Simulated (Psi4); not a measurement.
# HF/may-cc-pVTZ (density fitting) run of H2Se (SeH2)

Aim: the energy change on altering one bond length of H2Se (SeH2) at HF/may-cc-pVTZ (density fitting), from 2 runs. 

Program for the calculation: Psi4 1.11.

## 1. The molecule

H2Se has 3 atoms, charge 0, and is taken as a singlet. SMILES: `[H][Se][H]`. The shape comes from GFN2-xTB, which is rough for such elements, and wasn't checked as a minimum.

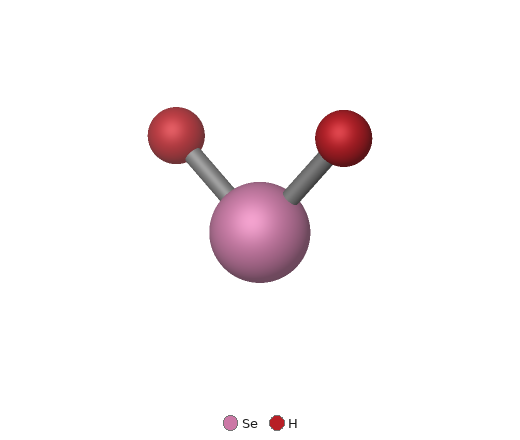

Viewed from a chosen angle; selenium pink, hydrogen red.

## 2. Energy and one-electron properties at HF/may-cc-pVTZ (density fitting)

The input, h2se.xyz:

```xyz
3
H2Se
Se     0.005610    -0.007800    -0.669670
H      1.025160    -0.016960     0.342160
H     -1.030770     0.024760     0.327510
```

The input, run.py:

```python
import psi4

psi4.set_memory('1600 MB')
psi4.set_num_threads(1)
psi4.core.set_output_file('psi4.out', False)

with open('h2se.xyz') as f:
    atoms = ''.join(f.readlines()[2:])
mol = psi4.geometry('0 1\n' + atoms + '')

psi4.set_options({
    'basis': 'may-cc-pVTZ',
})

result, w = psi4.energy("scf", return_wfn=True)
psi4.oeprop(w, "DIPOLE", "MBIS_CHARGES", title="SCF")
print(f'total energy {result:.8f} hartree = {result * 27.211386:.5f} eV')
```

The run is started by

```bash
$ python run.py
```

psi4.out:

```text
=> Loading Basis Set <=

    Name: MAY-CC-PVTZ
    Role: ORBITAL
    Keyword: BASIS

         ---------------------------------------------------------
                                   SCF
                              RHF Reference
                        1 Threads,   1525 MiB Core
         ---------------------------------------------------------

  ==> Geometry <==

    Molecular point group: cs
    Full point group: Cs

    Geometry (in Angstrom), charge = 0, multiplicity = 1:

[... 95 lines left out ...]
   @DF-RHF iter   2: -2400.93733061029843   -3.64833e-01   1.36752e-02 DIIS/ADIIS
[... 3 lines left out ...]
   @DF-RHF iter   6: -2401.04858460275682   -6.42253e-06   5.94190e-06 DIIS
[... 26 lines left out ...]
    Final Occupation by Irrep:
[... 11 lines left out ...]
    Two-Electron Energy =                 969.3297680481524594
[... 17 lines left out ...]
 Dipole Z            :          0.0000000            0.0000000            0.0000000
[... 34 lines left out ...]
  MBIS Dipoles: [e a0]
[... 11 lines left out ...]
  MBIS Octupoles: [e a0^3]
   Center  Symbol  Z      XXX       XXY       XXZ       XYY       XYZ       XZZ       YYY       YYZ       YZZ       ZZZ
      1      SE   34   -0.0499   -1.8588    0.0000    0.0140    0.0000   -0.0012   -1.6473   -0.0000    0.0424    0.0000
      2       H    1   -0.1010    0.0032    0.0000   -0.0291    0.0000   -0.0422    0.0483   -0.0000    0.0348    0.0000
      3       H    1    0.1014    0.0026   -0.0000    0.0298    0.0000    0.0429    0.0471   -0.0000    0.0343    0.0000

  MBIS Radial Moments:
   Center  Symbol  Z      [a0^2]      [a0^3]      [a0^4]
      1      SE   34   43.070262   110.415251   363.125401
      2       H    1    1.694171    3.328999    7.829852
      3       H    1    1.697887    3.339726    7.863141

  MBIS Valence Widths: [a0]
   Center  Symbol  Z     Width
      1      SE   34    0.610792
      2       H    1    0.404048
      3       H    1    0.404458

  MBIS Valence Charges: (a.u.)
   Center  Symbol  Z     Charge
      1      SE   34   -8.257296
      2       H    1   -0.882154
      3       H    1   -0.882288
```

The script printed:

```text
total energy -2401.04858475 hartree = -65335.85984 eV
```

Wall time 6.9 s (1 thread of Intel Xeon Platinum 8375C at 2.90GHz (Ice Lake), shared host); peak memory 0.58 GiB.

Atomic charges (e):

```
atom    MBIS
 Se1  -0.236
  H2  +0.118
  H3  +0.118
```

## 3. The distorted shape at the same level

The input, calc.py:

```python
import psi4

psi4.set_memory(1600000000)
psi4.set_num_threads(1)
psi4.set_output_file('h2se.out', False)

geom = psi4.geometry("""
0 1
Se
H 1 1.723699
H 1 1.43858 2 91.32998
""")

energy_value, wavefunction = psi4.energy('scf/may-cc-pVTZ', molecule=geom, return_wfn=True)
psi4.oeprop(wavefunction, 'DIPOLE', 'MBIS_CHARGES', title='SCF')
print(f'total energy {energy_value:.8f} hartree = {energy_value * 27.211386:.5f} eV')
```

The run is started by

```bash
$ python calc.py
```

h2se.out:

```text
Psi4 1.11 release

   => Loading Basis Set <=

    Name: MAY-CC-PVTZ
    Role: ORBITAL
    Keyword: BASIS

         ---------------------------------------------------------
                                   SCF
                              RHF Reference
                        1 Threads,   1525 MiB Core
         ---------------------------------------------------------

  ==> Geometry <==

    Molecular point group: cs
    Full point group: Cs

    Geometry (in Angstrom), charge = 0, multiplicity = 1:

[... 95 lines left out ...]
   @DF-RHF iter   2: -2400.89434962874111   -3.81527e-01   1.41713e-02 DIIS/ADIIS
[... 3 lines left out ...]
   @DF-RHF iter   6: -2401.02686258407221   -8.10989e-06   7.31257e-06 DIIS
[... 26 lines left out ...]
    Final Occupation by Irrep:
[... 11 lines left out ...]
    Two-Electron Energy =                 967.0494546133853646
[... 17 lines left out ...]
 Dipole Z            :          0.0000000            0.0000000            0.0000000
[... 34 lines left out ...]
  MBIS Dipoles: [e a0]
[... 11 lines left out ...]
  MBIS Octupoles: [e a0^3]
   Center  Symbol  Z      XXX       XXY       XXZ       XYY       XYZ       XZZ       YYY       YYZ       YZZ       ZZZ
      1      SE   34    2.6853    0.2374   -0.0000   -0.0278    0.0000    0.0015    3.7138   -0.0000    0.2583   -0.0000
      2       H    1    0.0598   -0.0526   -0.0000    0.0138   -0.0000    0.0084   -0.1531   -0.0000   -0.0790   -0.0000
      3       H    1   -0.0891    0.0102   -0.0000   -0.0412   -0.0000   -0.0561    0.0575   -0.0000    0.0079   -0.0000

  MBIS Radial Moments:
   Center  Symbol  Z      [a0^2]      [a0^3]      [a0^4]
      1      SE   34   43.432300   112.226270   371.946362
      2       H    1    2.199240    4.872348   12.908005
      3       H    1    1.676437    3.285581    7.709425

  MBIS Valence Widths: [a0]
   Center  Symbol  Z     Width
      1      SE   34    0.616326
      2       H    1    0.455148
      3       H    1    0.403167

  MBIS Valence Charges: (a.u.)
   Center  Symbol  Z     Charge
      1      SE   34   -8.188632
      2       H    1   -0.901355
      3       H    1   -0.877099
```

Standard output:

```text
total energy -2401.02686282 hartree = -65335.26876 eV
```

Run time: 7.2 s. Hardware: 1 thread of Intel Xeon Platinum 8375C at 2.90GHz (Ice Lake), shared host; peak memory 0.59 GiB.

Atomic charges (e):

```
atom    MBIS
 Se1  -0.222
  H2  +0.099
  H3  +0.123
```

## 4. What came out

Level: HF/may-cc-pVTZ (density fitting).

| quantity | value |
| --- | --- |
| first shape: total energy | -2401.04858 Eh |
| first shape: dipole moment | 0.88 D |
| first shape: HOMO energy | -9.79 eV |
| first shape: LUMO energy | 1.87 eV |
| first shape: HOMO–LUMO gap | 11.66 eV |
| distorted shape: total energy | -2401.02686 Eh |
| distorted shape: dipole moment | 0.78 D |
| distorted shape: HOMO energy | -9.81 eV |
| distorted shape: LUMO energy | 1.57 eV |
| distorted shape: HOMO–LUMO gap | 11.39 eV |
| energy change with the Se1–H2 bond stretched from 1.436 to 1.724 Å | 0.591 eV |

What this shows: With the Se1–H2 bond stretched from 1.436 to 1.724 Å the energy rises by 0.59 eV (13.6 kcal/mol). The first shape isn't relaxed at this level, so the change isn't measured from a minimum.
